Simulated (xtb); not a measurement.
# C₂H₆PSi (charge +1): frequency calculation (part 1 of 2)

The run: frequency calculation of C₂H₆PSi, charge +1. Method and program: GFN2-xTB (xtb 6.7.1).

The geometry was optimised with GFN2-xTB.

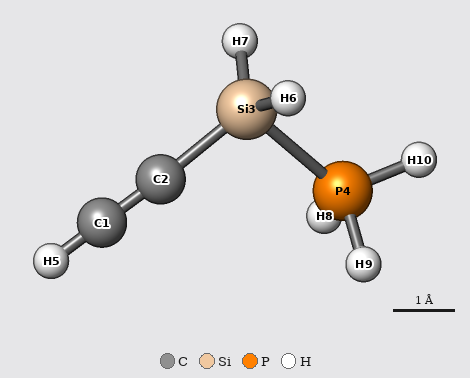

*The structure (ball-and-stick view, seen at a tilt; atoms are numbered from 1 in the order of the input).*

Bond lengths as drawn: C–C 1.21 Å, C–H 1.05 Å, C–Si 1.84 Å, H–P 1.38 Å, H–Si 1.46 Å and P–Si 2.38 Å.

The input (coord)
```
$coord
     -2.481739524949      2.208692997201     -3.855079088759  c
     -0.798447082177      1.770937940432     -2.382906848631  c
      1.866633671383      1.238224145900     -0.226975004829  si
      0.129295061447     -2.055190544098      2.293787364593  p
     -3.968065813750      2.574392796839     -5.132118209259  h
      2.259451040909      3.187533335235      1.686013648391  h
      4.043295810772     -0.056124865901     -1.322638211887  h
     -0.553387398335     -4.271839288284      1.111442420199  h
     -2.071498880554     -1.570437998609      3.597188164531  h
      1.574482012516     -3.026112929669      4.231285765650  h
$end
```

File detailed.inp
```
$hess
   sccacc=100
$end
```

Launch command:
```bash
xtb coord --chrg 1 --hess --input detailed.inp --gfn 2 > coord.out 2> xtb.err
```

The program's output
```
* xtb version 6.7.1
   ID    Z sym.   atoms
    1    6 c      1, 2
    2   14 si     3
    3   15 p      4
    4    1 h      5-10

           -------------------------------------------------
          |                Calculation Setup                |
           -------------------------------------------------

          program call               : xtb coord --chrg 1 --hess --input detailed.inp --gfn 2
          coordinate file            : coord
          omp threads                :                     1

           -------------------------------------------------
          |                 G F N 2 - x T B                 |
           -------------------------------------------------

      * Hamiltonian:
        H0-scaling (s, p, d)           1.850000    2.230000    2.230000
        zeta-weighting                 0.500000
      * Dispersion:
        s8                             2.700000
        a1                             0.520000
        a2                             5.000000
        s9                             5.000000
      * Repulsion:
        kExp                           1.500000    1.000000
        rExp                           1.000000
      * Coulomb:
        alpha                          2.000000
        third order                    shell-resolved
        anisotropic                    true
        a3                             3.000000
        a5                             4.000000
        cn-shift                       1.200000
        cn-exp                         4.000000
        max-rad                        5.000000

          ...................................................
          :                      SETUP                      :
          :.................................................:
          :  # basis functions                  34          :
          :  # atomic orbitals                  32          :
          :  # shells                           16          :
          :  # electrons                        22          :
          :  max. iterations                   250          :
          :  Hamiltonian                  GFN2-xTB          :
          :  restarted?                      false          :
          :  GBSA solvation                  false          :
          :  PC potential                    false          :
          :  electronic temp.          300.0000000     K    :
          :  accuracy                    1.0000000          :
          :  -> integral cutoff          0.2500000E+02      :
          :  -> integral neglect         0.1000000E-07      :
          :  -> SCF convergence          0.1000000E-05 Eh   :
          :  -> wf. convergence          0.1000000E-03 e    :
          :  Broyden damping             0.4000000          :
          :  net charge                          1          :
          :  unpaired electrons                  0          :
          ...................................................

 iter      E             dE          RMSdq      gap      omega  full diag
   1    -11.2096510 -0.112097E+02  0.814E+00    5.32       0.0  T
   2    -11.2701865 -0.605355E-01  0.500E+00    4.32       1.0  T
   3    -11.2641162  0.607029E-02  0.298E+00    4.97       1.0  T
   4    -11.2545821  0.953409E-02  0.197E+00    4.52       1.0  T
   5    -11.2784210 -0.238388E-01  0.998E-01    4.61       1.0  T
   6    -11.2787741 -0.353115E-03  0.466E-01    4.82       1.0  T
   7    -11.2796664 -0.892318E-03  0.220E-01    4.73       1.0  T
   8    -11.2797114 -0.449915E-04  0.257E-02    4.74       1.2  T
   9    -11.2797136 -0.222954E-05  0.143E-02    4.73       2.2  T
  10    -11.2797137 -0.358243E-07  0.443E-03    4.74       7.1  T
  11    -11.2797137 -0.178154E-07  0.123E-03    4.73      25.8  T
  12    -11.2797137 -0.268542E-08  0.360E-04    4.73      87.8  T
  13    -11.2797137 -0.453237E-10  0.107E-04    4.73     294.4  T

   *** convergence criteria satisfied after 13 iterations ***

         #    Occupation            Energy/Eh            Energy/eV
      -------------------------------------------------------------
         1        2.0000           -0.9323210             -25.3697
       ...           ...                  ...                  ...
         5        2.0000           -0.6680673             -18.1790
         6        2.0000           -0.6678390             -18.1728
         7        2.0000           -0.6230765             -16.9548
         8        2.0000           -0.6223847             -16.9359
         9        2.0000           -0.6154221             -16.7465
        10        2.0000           -0.5951967             -16.1961
        11        2.0000           -0.5941812             -16.1685 (HOMO)
        12                         -0.4201834             -11.4338 (LUMO)
        13                         -0.4076153             -11.0918
        14                         -0.3993747             -10.8675
        15                         -0.3834111             -10.4331
        16                         -0.3676743             -10.0049
       ...                                ...                  ...
        32                          1.1840844              32.2206
      -------------------------------------------------------------
                  HL-Gap            0.1739977 Eh            4.7347 eV
             Fermi-level           -0.5071823 Eh          -13.8011 eV

 SCC (total)                   0 d,  0 h,  0 min,  0.004 sec
 SCC setup                      ...        0 min,  0.000 sec (  1.562%)
 Dispersion                     ...        0 min,  0.000 sec (  0.662%)
 classical contributions        ...        0 min,  0.000 sec (  0.278%)
 integral evaluation            ...        0 min,  0.001 sec ( 16.651%)
 iterations                     ...        0 min,  0.002 sec ( 50.050%)
 molecular gradient             ...        0 min,  0.001 sec ( 29.555%)
 printout                       ...        0 min,  0.000 sec (  1.070%)

         :::::::::::::::::::::::::::::::::::::::::::::::::::::
         ::                     SUMMARY                     ::
         :::::::::::::::::::::::::::::::::::::::::::::::::::::
         :: total energy             -11.078532809036 Eh    ::
         :: gradient norm              0.000083288091 Eh/a0 ::
         :: HOMO-LUMO gap              4.734719744127 eV    ::
         ::.................................................::
         :: SCC energy               -11.279705217028 Eh    ::
         :: -> isotropic ES            0.107525410554 Eh    ::
         :: -> anisotropic ES         -0.014812023101 Eh    ::
         :: -> anisotropic XC          0.009195985624 Eh    ::
         :: -> dispersion             -0.005223098194 Eh    ::
         :: repulsion energy           0.201172407992 Eh    ::
         :: add. restraining           0.000000000000 Eh    ::
         :: total charge               1.000000000000 e     ::
         :::::::::::::::::::::::::::::::::::::::::::::::::::::

           -------------------------------------------------
          |                Numerical Hessian                |
           -------------------------------------------------
step length          :   0.00500
SCC accuracy         : 100.00000
Hessian scale factor :   1.00000
frozen atoms in %    :   0.00000    0
RMS gradient         :   0.00008
estimated CPU  time      0.00 min

writing file <hessian>.

 projected vibrational frequencies (cm⁻¹)
eigval :       -0.00    -0.00    -0.00     0.00     0.00     0.00
eigval :       59.01    86.85   225.01   241.95   263.98   284.92
eigval :      322.02   444.06   510.53   648.13   687.11   707.07
eigval :      711.06   728.72   985.14  1061.30  1064.56  2165.23
eigval :     2306.73  2314.96  2381.83  2448.49  2452.56  3334.53
           -------------------------------------------------
          |                Property Printout                |
           -------------------------------------------------

    * Orbital Energies and Occupations

         #    Occupation            Energy/Eh            Energy/eV
      -------------------------------------------------------------
         1        2.0000           -0.9323217             -25.3698
         2        2.0000           -0.8522981             -23.1922
         3        2.0000           -0.7745707             -21.0771
         4        2.0000           -0.6764975             -18.4084
         5        2.0000           -0.6680674             -18.1790
         6        2.0000           -0.6678391             -18.1728
         7        2.0000           -0.6230767             -16.9548
         8        2.0000           -0.6223849             -16.9360
         9        2.0000           -0.6154221             -16.7465
        10        2.0000           -0.5951965             -16.1961
        11        2.0000           -0.5941810             -16.1685 (HOMO)
        12                         -0.4201840             -11.4338 (LUMO)
        13                         -0.4076155             -11.0918
        14                         -0.3993751             -10.8675
        15                         -0.3834112             -10.4332
        16                         -0.3676748             -10.0049
        17                         -0.3329268              -9.0594
        18                         -0.3063776              -8.3370
        19                         -0.2847989              -7.7498
        20                         -0.2214150              -6.0250
        21                         -0.2158282              -5.8730
        22                         -0.1741014              -4.7375
       ...                                ...                  ...
        32                          1.1840846              32.2206
      -------------------------------------------------------------
                  HL-Gap            0.1739969 Eh            4.7347 eV
             Fermi-level           -0.5071825 Eh          -13.8011 eV

     #   Z          covCN         q      C6AA      α(0)
     1   6 c        1.910    -0.016    31.530     9.068
     2   6 c        1.863    -0.089    33.575     9.359
     3  14 si       3.624     0.528    97.106    18.909
     4  15 p        3.835     0.093   156.156    22.448
     5   1 h        0.928     0.146     1.417     1.861
     6   1 h        0.919     0.016     2.797     2.616
     7   1 h        0.919     0.016     2.797     2.616
     8   1 h        0.977     0.103     1.755     2.070
     9   1 h        0.977     0.103     1.754     2.069
    10   1 h        0.977     0.100     1.778     2.084

 Mol. C6AA /au·bohr⁶  :       1775.045750
 Mol. C8AA /au·bohr⁸  :      70987.946923
 Mol. α(0) /au        :         73.099967
```

Cost: the xtb run behind this (10 atoms in its input) needed 0.17 s on one thread of Intel Xeon 6975P-C (Granite Rapids). The host was shared with other jobs, which can slow a run.
